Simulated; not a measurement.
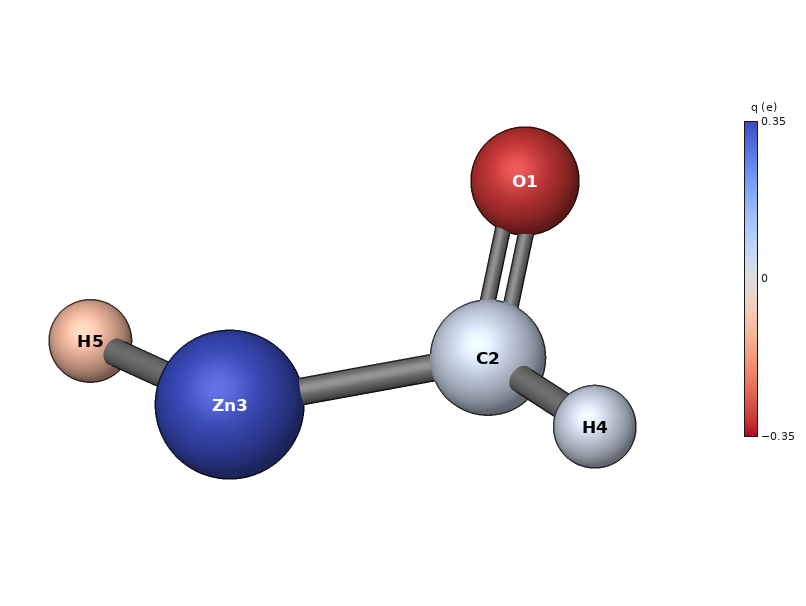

Atoms are coloured by their Mulliken charges. Geometry: atoms displaced at random (about 0.13 Å) from a stationary point of GFN2-xTB. Properties computed with RKS ωB97M-V/def2-TZVPP.

Q: Which atom carries the highest charge (most positive or least negative)?

A: Zn3 (0.35 e).

Q: And the lowest?

A: O1 (−0.31 e).

List the Mulliken charges.

```csv
atom,value (e)
O1,−0.31
C2,0.04
Zn3,0.35
H4,0.03
H5,−0.11
```

Mulliken values depend strongly on the basis set and can even reverse the polarity of a bond.

Time and hardware: the wB97M-V/def2-TZVPP run behind this (5 atoms in its input) took 4.3 s (wall time) on 4 threads (processor not recorded). The program was a development build.
